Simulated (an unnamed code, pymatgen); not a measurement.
## From a powder pattern to the unit cell

The list is the powder pattern of one crystalline phase, taken with neutrons of λ = 1.225 Å. Its formula is YSI. Its calculated density is 4.21 g/cm³.

Simulated with pymatgen: kinematic powder neutron diffraction, constant wavelength, bound coherent scattering lengths of natural elements, Lorentz factor 1/(sin² θ cos θ), nuclear scattering alone; isotropic B of 0.59 Å² (I), 0.46 Å² (Y) and 0.83 Å² (S). In this Laue class inequivalent planes fall at the same angle; a line is named by one strong member, which may differ between radiations. Listed are lines of intensity 0.1 or more between 0° and 40°.

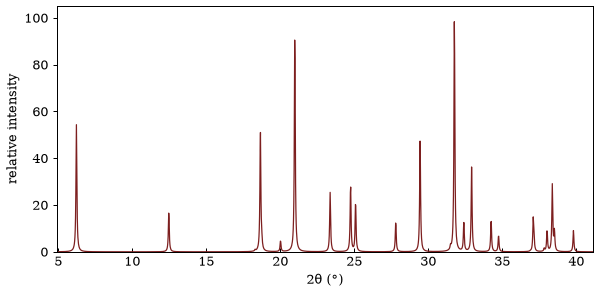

```csv
2θ (°),I
6.225,54.4
12.468,16.9
18.301,0.6
18.656,51.3
18.749,2.9
20.017,4.6
20.981,93.7
23.368,25.4
24.750,28.4
25.088,21.1
27.802,12.7
29.448,47.6
31.505,1.6
31.764,100.0
32.400,12.1
32.928,36.2
34.245,13.7
34.748,7.0
36.904,0.1
37.091,13.2
37.140,4.6
37.832,1.2
38.026,9.1
38.379,28.5
38.523,8.3
39.808,9.1
```

**Task.** Index the lines, give the cell and say what the absences tell of the space group.

The lines index on hexagonal axes, where 1/d² = 4(h² + hk + k²)/(3a²) + l²/c². Least squares over the listed lines gives 4/(3a²) = 0.066539 and 1/c² = 0.000873 Å⁻².

| 2θ (°) | 1/d² obs | hkl | 1/d² calc |
| --- | --- | --- | --- |
| 6.225 | 0.00786 | 003 | 0.00786 |
| 12.468 | 0.03143 | 006 | 0.03143 |
| 18.301 | 0.06741 | 101 | 0.06741 |
| 18.656 | 0.07003 | 012 | 0.07003 |
| 18.749 | 0.07072 | 009 | 0.07073 |
| 20.017 | 0.08051 | 104 | 0.08051 |
| 20.981 | 0.08836 | 015 | 0.08837 |
| 23.368 | 0.10932 | 107 | 0.10932 |
| 24.750 | 0.12242 | 018 | 0.12242 |
| 25.088 | 0.12574 | 0 0 12 | 0.12573 |
| 27.802 | 0.15385 | 1 0 10 | 0.15385 |
| 29.448 | 0.17219 | 0 1 11 | 0.17219 |
| 31.505 | 0.19646 | 0 0 15 | 0.19646 |
| 31.764 | 0.19962 | 110 | 0.19962 |

(The table shows the first 14 lines; the rest index alike.) Cell: a = 4.4764 Å, c = 33.8418 Å; volume 587.3 Å³.

All indices obey -h+k+l=3n, so the lattice is rhombohedrally centred (R). The space group sets no further condition on zones or rows. Absences alone leave R3, R-3, R32, R3m and R-3m; intensities must choose among them.

Z = ρV/(1.6605 M) = 4.21 × 587.3/(1.6605 × 247.88) = 6.01, so Z = 6.

Structure used (YSI, R-3m (no. 166)):

| site | atom | x | y | z |
| --- | --- | --- | --- | --- |
| 6c | I | 2/3 | 1/3 | 0.9448 |
| 6c | Y | 0 | 0 | 0.7809 |
| 6c | S | 0 | 0 | 0.8637 |

A made-up structure: cell and coordinates come from a r2SCAN relaxation of a made-up starting structure.

Measured cost of the runs behind these results (YSI), all on 4 threads of Arm Neoverse V1, shared host:

| program | run | level | atoms | k-mesh | cutoff | wall time |
| --- | --- | --- | --- | --- | --- | --- |
| pymatgen | neutron powder pattern | – | – | – | – | 1.5 s |
| unnamed code | cell relaxation | r2SCAN | 6 | 6×6×6 | 500 eV | 2 min |

[Logs are printed without paths, hosts, clocks, repeated set-up lines and the standing remarks that a program may print on its own settings, such as how far it seeks lower states.]

[A formula made up here can match a known compound.]
